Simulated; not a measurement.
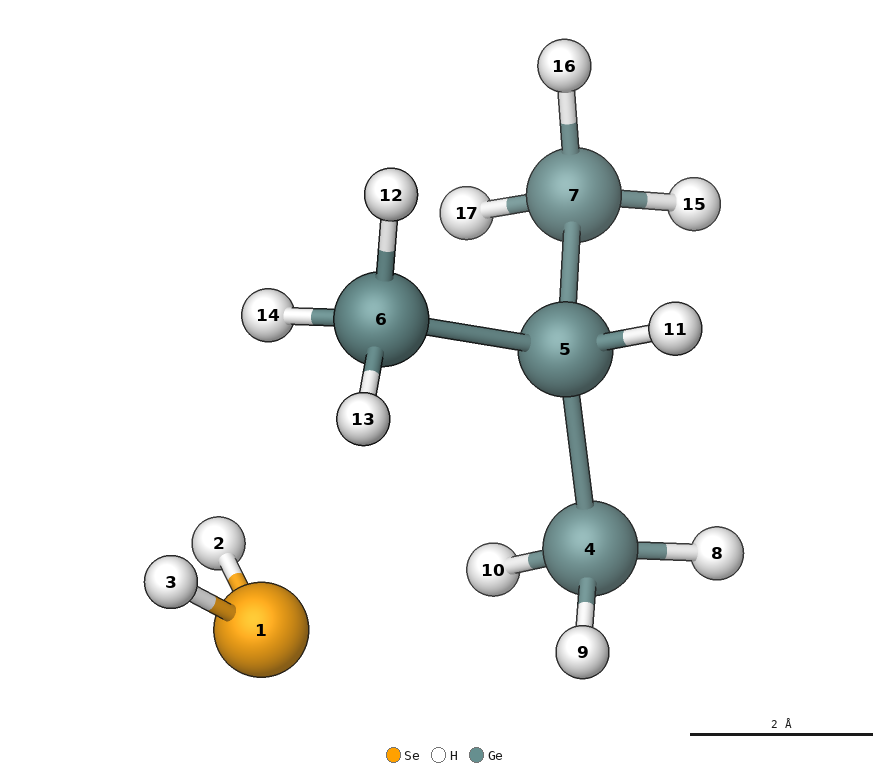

Atoms carry their numbers in the input. The geometry was computed by an optimisation with PBE-D4/def2-SVP. No frequency run is at hand to confirm it as a minimum.

Give the bond lengths.

| bond | length (Å) |
| --- | --- |
| Se1–H2 | 1.483 |
| Se1–H3 | 1.484 |
| Ge4–Ge5 | 2.441 |
| Ge4–H8 | 1.556 |
| Ge4–H9 | 1.550 |
| Ge4–H10 | 1.553 |
| Ge5–Ge6 | 2.441 |
| Ge5–Ge7 | 2.443 |
| Ge5–H11 | 1.560 |
| Ge6–H12 | 1.557 |
| Ge6–H13 | 1.551 |
| Ge6–H14 | 1.552 |
| Ge7–H15 | 1.553 |
| Ge7–H16 | 1.553 |
| Ge7–H17 | 1.553 |

The calculation behind this (17 atoms in its input) took 16 s (wall time) on one NVIDIA H100 GPU, with 11 threads (processor not recorded). The program was a development build.
